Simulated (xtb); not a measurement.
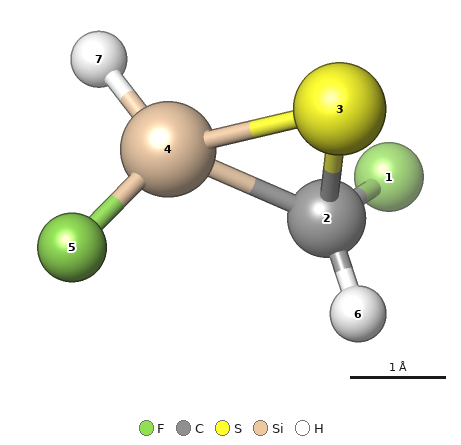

The structure as given in the input (ball-and-stick view, seen at a tilt; atoms are numbered from 1 in the order of the input).

**CH2F2SSi: md calculation**

- system: CH2F2SSi, SMILES FC1S[SiH]1F
- method: GFN1-xTB (xtb 6.7.1)

The dynamics carries a metadynamics bias. The geometry was optimised with GFN2-xTB.

### Input file (mol.json)
```
{"schema_name": "qcschema_molecule", "schema_version": 2, "symbols": ["F", "C", "S", "Si", "F", "H", "H"], "geometry": [-0.82711612, -2.89244504, 2.31560047, -0.53845289, -0.44588655, 1.59770486, 2.83957239, 0.63384438, 1.42964584, 0.40417273, 0.35033444, -1.72535586, -0.78897955, 2.92218744, -2.80039081, -1.67079379, 0.7449187, 2.82572826, 0.69743744, -1.44145663, -3.72948222], "molecular_charge": 0, "molecular_multiplicity": 1}
```

### File input.inp
```
$md
   temp=298.15
   time=0.1
   step=1
   dump=5
   hmass=1
   shake=0
$metadyn
   kpush=0.014
   alp=0.6
$wall
   potential=logfermi
   sphere: 6.2, all
$end
```

Machine: 1 thread of Arm Neoverse V2, 112 GiB of memory available, shared host.

Launch command:
```bash
xtb mol.json --metadyn 10 --input input.inp --gfn 1 | tee xtb.out
```

### Output
```
* xtb version 6.7.1
########################################################################
[ERROR] Program stopped due to fatal error
-2- reading geometry input 'mol.json' failed
-1- JSON support not enabled
########################################################################
```

### Standard error
```
ERROR STOP
Error termination. Backtrace:
abnormal termination of xtb
```

### What the run reported

- outcome: refused by the program

The program refused the input.

The xtb run behind this (7 atoms in its input) lasted 0.01 s of wall time on one thread of Arm Neoverse V2. The machine was shared, so the time is rough.
